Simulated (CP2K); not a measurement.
# One shape, several levels: singlet C2H6B−

Aim: a comparison of 3 runs (BLYP-D3(BJ)/DZVP-MOLOPT-SR-GTH, PBE/DZVP-MOLOPT-SR-GTH, PBE/TZV2P-MOLOPT-PBE-GTH) of singlet C2H6B−. 

Program for the calculation: CP2K 2026.2.

## (1) Starting point

The species is C2H6B− (9 atoms), meant as a singlet with charge -1. As SMILES of the parent species, `[BH]CC`. The shape is that of a PBE0-D4/def2-TZVP optimisation. This is one conformer, not always the lowest. That shape belongs to the parent species and isn't relaxed for this state.

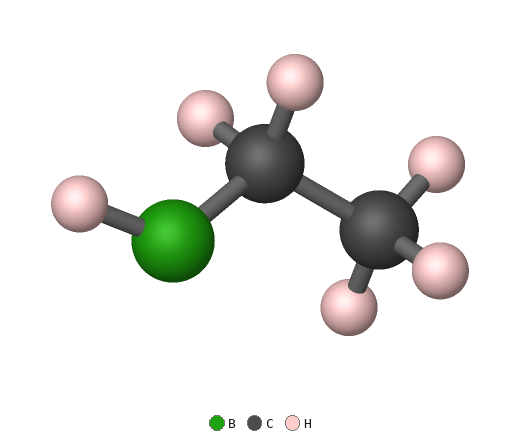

The structure, seen from a chosen angle (boron green, carbon dark grey, hydrogen pink).

## (2) A single-point energy at BLYP-D3(BJ)/DZVP-MOLOPT-SR-GTH (core potential) (run 1)

Contents of job.inp:

```
&GLOBAL
    PROJECT_NAME job
    RUN_TYPE ENERGY
    PRINT_LEVEL MEDIUM
&END GLOBAL

&FORCE_EVAL
    METHOD QUICKSTEP
    &DFT
        BASIS_SET_FILE_NAME BASIS_MOLOPT
        POTENTIAL_FILE_NAME GTH_POTENTIALS
        CHARGE -1
        ! Quickstep
        &QS
            METHOD GPW
            EPS_DEFAULT 1.0E-10
        &END QS
        ! plane-wave cutoff in Ry
        &MGRID
            CUTOFF 400
            REL_CUTOFF 50
            NGRIDS 4
        &END MGRID
        &POISSON
            PERIODIC NONE
            POISSON_SOLVER WAVELET
        &END POISSON
        &SCF
            SCF_GUESS ATOMIC
            EPS_SCF 1.0E-06
            MAX_SCF 80
            ADDED_MOS 5
            &DIAGONALIZATION
                ALGORITHM STANDARD
            &END DIAGONALIZATION
            &MIXING
                METHOD BROYDEN_MIXING
                ALPHA 0.4
                NBUFFER 8
            &END MIXING
        &END SCF
        ! exchange and correlation
        &XC
            &XC_FUNCTIONAL BLYP
            &END XC_FUNCTIONAL
            &VDW_POTENTIAL
                POTENTIAL_TYPE PAIR_POTENTIAL
                &PAIR_POTENTIAL
                    TYPE DFTD3(BJ)
                    PARAMETER_FILE_NAME dftd3.dat
                    REFERENCE_FUNCTIONAL BLYP
                    R_CUTOFF 15
                &END PAIR_POTENTIAL
            &END VDW_POTENTIAL
        &END XC
        &PRINT
            &MOMENTS
                PERIODIC F
                REFERENCE COM
                MAX_MOMENT 1
            &END MOMENTS
            &MO ON
                ENERGIES T
                OCCUPATION_NUMBERS T
                NDIGITS 6
                &EACH
                    QS_SCF 0
                &END EACH
                ADD_LAST NUMERIC
            &END MO
            &HIRSHFELD OFF
            &END HIRSHFELD
        &END PRINT
    &END DFT
    ! structure
    &SUBSYS
        ! box in angstrom
        &CELL
            ABC 13.5 13.5 13.5
            PERIODIC NONE
        &END CELL
        &COORD
            B     -1.415300     0.517300    -0.623600
            C      0.077500     0.346900    -0.300600
            C      0.504700    -0.731500     0.688600
            H     -1.915600     1.307200    -1.370300
            H      0.580700     0.211000    -1.273200
            H      0.428600     1.341200     0.024500
            H      1.588300    -0.746200     0.828800
            H      0.197300    -1.721000     0.344100
            H      0.042200    -0.571000     1.664600
        &END COORD
        &TOPOLOGY
            &CENTER_COORDINATES
            &END CENTER_COORDINATES
        &END TOPOLOGY
        &KIND B
            BASIS_SET DZVP-MOLOPT-SR-GTH-q3
            POTENTIAL GTH-BLYP-q3
        &END KIND
        &KIND C
            BASIS_SET DZVP-MOLOPT-SR-GTH-q4
            POTENTIAL GTH-BLYP-q4
        &END KIND
        &KIND H
            BASIS_SET DZVP-MOLOPT-SR-GTH-q1
            POTENTIAL GTH-BLYP-q1
        &END KIND
    &END SUBSYS
&END FORCE_EVAL
```

Started as:

```sh
$ OMP_NUM_THREADS=1 cp2k.psmp -i job.inp > job.out 2>&1
```

Standard output:

```text
CP2K| version string:                                       CP2K version 2026.2
[...]
 GLOBAL| Method name                                                        CP2K
[...]
 GLOBAL| Run type                                                         ENERGY
[...]
 DFT| Spin restricted Kohn-Sham (RKS) calculation                            RKS
 DFT| Multiplicity                                                             1
[...]
 DFT| Charge                                                                  -1
[...]
 FUNCTIONAL| BECKE88:
 FUNCTIONAL| LYP:
[...]
 QS| Method:                                                                 GPW
[...]
 QS| Density cutoff [a.u.]:                                                200.0
[...]
 QS| Relative density cutoff [a.u.]:                                        25.0
[...]
                             - Atoms:                                          9
[...]
                             - Spherical basis functions:                     69
[...]
 Number of electrons:                                                         18
[...]
     1 NoMix/Diag. 0.40E+00    5.7     1.08923847       -16.9110203331 -1.69E+01
[...]
  *** SCF run converged in    23 steps ***
[...]
  Overlap energy of the core charge distribution:               0.00000352890273
  Self energy of the core charge distribution:                -41.15166906319073
  Core Hamiltonian energy:                                     13.69831272251438
  Hartree energy:                                              16.76117107325376
  Exchange-correlation energy:                                 -6.84894042966497
  Dispersion energy:                                           -0.01036387464863
  Total energy:                                               -17.55148604283347
[...]
 ENERGY| Total FORCE_EVAL ( QS ) energy [hartree]            -17.551486042833467
[...]
```

Wall time 2.2 min (1 thread of Arm Neoverse V1, shared host); peak memory 3.8 GiB.

## (3) A single-point energy at PBE/DZVP-MOLOPT-SR-GTH (core potential) (run 2)

Contents of gas.inp:

```
&FORCE_EVAL
 METHOD Quickstep
 &DFT
  BASIS_SET_FILE_NAME BASIS_MOLOPT
  POTENTIAL_FILE_NAME GTH_POTENTIALS
  CHARGE -1
  MULTIPLICITY 1
  ! Quickstep
  &QS
   METHOD GPW
   EPS_DEFAULT 1.0E-10
  &END
  ! plane-wave cutoff in Ry
  &MGRID
   CUTOFF 400
   REL_CUTOFF 50
   NGRIDS 4
  &END
  &POISSON
   PERIODIC NONE
   POISSON_SOLVER WAVELET
  &END
  ! SCF settings
  &SCF
   SCF_GUESS ATOMIC
   EPS_SCF 1.0E-06
   MAX_SCF 50
   &OT ON
    MINIMIZER DIIS
    PRECONDITIONER FULL_SINGLE_INVERSE
   &END
   &OUTER_SCF
    EPS_SCF 1.0E-06
    MAX_SCF 10
   &END
  &END
  ! functional
  &XC
   &XC_FUNCTIONAL PBE
   &END
  &END
  &PRINT
   &MOMENTS
    PERIODIC F
    REFERENCE COM
    MAX_MOMENT 1
   &END
   &MO_CUBES
    NLUMO 3
    NHOMO -1
    WRITE_CUBE F
   &END
   &HIRSHFELD OFF
   &END
  &END
 &END
 ! structure
 &SUBSYS
  ! vacuum box
  &CELL
   ABC [angstrom] 13.5 13.5 13.5
   PERIODIC NONE
  &END
  &COORD
   B     -1.415300     0.517300    -0.623600
   C      0.077500     0.346900    -0.300600
   C      0.504700    -0.731500     0.688600
   H     -1.915600     1.307200    -1.370300
   H      0.580700     0.211000    -1.273200
   H      0.428600     1.341200     0.024500
   H      1.588300    -0.746200     0.828800
   H      0.197300    -1.721000     0.344100
   H      0.042200    -0.571000     1.664600
  &END
  &TOPOLOGY
   &CENTER_COORDINATES
   &END
  &END
  &KIND B
   BASIS_SET DZVP-MOLOPT-SR-GTH-q3
   POTENTIAL GTH-PBE-q3
  &END
  &KIND C
   BASIS_SET DZVP-MOLOPT-SR-GTH-q4
   POTENTIAL GTH-PBE-q4
  &END
  &KIND H
   BASIS_SET DZVP-MOLOPT-SR-GTH-q1
   POTENTIAL GTH-PBE-q1
  &END
 &END
&END

&GLOBAL
 PROJECT_NAME gas
 RUN_TYPE ENERGY
 PRINT_LEVEL MEDIUM
&END
```

Started as:

```sh
$ OMP_NUM_THREADS=1 cp2k.psmp -i gas.inp -o gas.out
```

Standard output:

```text
CP2K| version string:                                       CP2K version 2026.2
[...]
 GLOBAL| Method name                                                        CP2K
[...]
 GLOBAL| Run type                                                         ENERGY
[...]
 DFT| Spin restricted Kohn-Sham (RKS) calculation                            RKS
 DFT| Multiplicity                                                             1
[...]
 DFT| Charge                                                                  -1
[...]
 FUNCTIONAL| PBE:
 QS| Method:                                                                 GPW
[...]
 QS| Density cutoff [a.u.]:                                                200.0
[...]
 QS| Relative density cutoff [a.u.]:                                        25.0
[...]
                             - Atoms:                                          9
[...]
                             - Spherical basis functions:                     69
[...]
 Number of electrons:                                                         18
[...]
     1 OT DIIS     0.80E-01    6.3     0.16643759       -16.4271877131 -1.64E+01
[...]
    28 OT DIIS     0.80E-01    5.4     0.00000078       -17.6093407577 -1.34E-10
  *** SCF run converged in    28 steps ***
[...]
  Overlap energy of the core charge distribution:               0.00000309587961
  Self energy of the core charge distribution:                -41.19229859044179
  Core Hamiltonian energy:                                     13.60305969011932
  Hartree energy:                                              16.88897896374815
  Exchange-correlation energy:                                 -6.90908391703322
  Total energy:                                               -17.60934075772793
[...]
 HOMO - LUMO gap [eV] :    0.317581
 ENERGY| Total FORCE_EVAL ( QS ) energy [hartree]            -17.609340757727932
[...]
```

Wall time 2.6 min (1 thread of Arm Neoverse V1, shared host); peak memory 1.9 GiB.

## (4) A single-point energy at PBE/TZV2P-MOLOPT-PBE-GTH (core potential) (run 3)

Contents of qs.inp:

```
&GLOBAL
  PROJECT qs
  RUN_TYPE ENERGY
  PRINT_LEVEL MEDIUM
&END GLOBAL
&FORCE_EVAL
  METHOD Quickstep
  &DFT
    BASIS_SET_FILE_NAME BASIS_MOLOPT_UZH
    POTENTIAL_FILE_NAME POTENTIAL_UZH
    CHARGE -1
    MULTIPLICITY 1
    &QS
      METHOD GPW
      EPS_DEFAULT 1.0E-10
    &END QS
    &MGRID
      CUTOFF 400
      REL_CUTOFF 50
      NGRIDS 4
    &END MGRID
    &POISSON
      PERIODIC NONE
      POISSON_SOLVER WAVELET
    &END POISSON
    &SCF
      SCF_GUESS ATOMIC
      EPS_SCF 1.0E-06
      MAX_SCF 150
      ADDED_MOS 5
      &DIAGONALIZATION
        ALGORITHM STANDARD
      &END DIAGONALIZATION
      &MIXING
        METHOD BROYDEN_MIXING
        ALPHA 0.3
        NBUFFER 8
      &END MIXING
    &END SCF
    &XC
      &XC_FUNCTIONAL PBE
      &END XC_FUNCTIONAL
    &END XC
    &PRINT
      &MOMENTS
        PERIODIC F
        REFERENCE COM
        MAX_MOMENT 1
      &END MOMENTS
      &MO ON
        ENERGIES T
        OCCUPATION_NUMBERS T
        NDIGITS 6
        &EACH
          QS_SCF 0
        &END EACH
        ADD_LAST NUMERIC
      &END MO
      &HIRSHFELD OFF
      &END HIRSHFELD
    &END PRINT
  &END DFT
  &SUBSYS
    &CELL
      ABC [angstrom] 13.5 13.5 13.5
      PERIODIC NONE
    &END CELL
    &COORD
      B      5.498350     7.457200     5.979250
      C      6.991150     7.286800     6.302250
      C      7.418350     6.208400     7.291450
      H      4.998050     8.247100     5.232550
      H      7.494350     7.150900     5.329650
      H      7.342250     8.281100     6.627350
      H      8.501950     6.193700     7.431650
      H      7.110950     5.218900     6.946950
      H      6.955850     6.368900     8.267450
    &END COORD
    &KIND B
      BASIS_SET TZV2P-MOLOPT-PBE-GTH-q3
      POTENTIAL GTH-PBE-q3
    &END KIND
    &KIND C
      BASIS_SET TZV2P-MOLOPT-PBE-GTH-q4
      POTENTIAL GTH-PBE-q4
    &END KIND
    &KIND H
      BASIS_SET TZV2P-MOLOPT-PBE-GTH-q1
      POTENTIAL GTH-PBE-q1
    &END KIND
  &END SUBSYS
&END FORCE_EVAL
```

Started as:

```sh
$ OMP_NUM_THREADS=1 cp2k.psmp -i qs.inp -o qs.out
```

Standard output:

```text
CP2K| version string:                                       CP2K version 2026.2
[...]
 GLOBAL| Method name                                                        CP2K
[...]
 GLOBAL| Run type                                                         ENERGY
[...]
 DFT| Spin restricted Kohn-Sham (RKS) calculation                            RKS
 DFT| Multiplicity                                                             1
[...]
 DFT| Charge                                                                  -1
[...]
 FUNCTIONAL| PBE:
 QS| Method:                                                                 GPW
[...]
 QS| Density cutoff [a.u.]:                                                200.0
[...]
 QS| Relative density cutoff [a.u.]:                                        25.0
[...]
                             - Atoms:                                          9
[...]
                             - Spherical basis functions:                    171
[...]
 Number of electrons:                                                         18
[...]
     1 NoMix/Diag. 0.30E+00    6.2     0.86998000       -17.5593631671 -1.76E+01
[...]
    26 Broy./Diag. 0.30E+00    6.5     0.00000087       -17.6422728973 -7.49E-07
  *** SCF run converged in    26 steps ***
[...]
  Overlap energy of the core charge distribution:               0.00000318301743
  Self energy of the core charge distribution:                -41.15565474351475
  Core Hamiltonian energy:                                     13.46387416005954
  Hartree energy:                                              16.89122222244226
  Exchange-correlation energy:                                 -6.84171771931051
  Total energy:                                               -17.64227289730604
[...]
 ENERGY| Total FORCE_EVAL ( QS ) energy [hartree]            -17.642272897306043
[...]
```

It took 2.8 min on 1 thread of Arm Neoverse V1, shared host; peak memory 3.7 GiB.

## (5) The series

```csv
run,level,core potential,iteration cap,energy (Eh),HOMO energy (eV),LUMO energy (eV),HOMO–LUMO gap (eV),wall time
1,BLYP-D3(BJ)/DZVP-MOLOPT-SR-GTH (core potential),GTH-BLYP,80,-17.551486,4.95,5.35,0.41,2.2 min
2,PBE/DZVP-MOLOPT-SR-GTH (core potential),GTH-PBE,50,-17.609341,4.76,5.08,0.32,2.6 min
3,PBE/TZV2P-MOLOPT-PBE-GTH (core potential),GTH-PBE,150,-17.642273,3.39,4.05,0.66,2.8 min
```

## (6) Results

```
                                                    quantity         value
                                         run 3: total energy  -17.64227 Eh
                                          run 3: HOMO energy       3.39 eV
                                          run 3: LUMO energy       4.05 eV
run 3: HOMO–LUMO gap (to an unbound level, set by the basis)       0.66 eV
```

In words: The HOMO–LUMO gap runs from 0.32 eV (PBE/DZVP-MOLOPT-SR-GTH) to 0.66 eV (PBE/TZV2P-MOLOPT-PBE-GTH). The empty levels of an anion lie above zero and hang on the basis. Totals of different functionals can't be ranked against each other. In all runs the HOMO lies above zero, from self-interaction, a short basis or an electron that isn't bound. All runs together took 7.7 min, the longest 2.8 min.
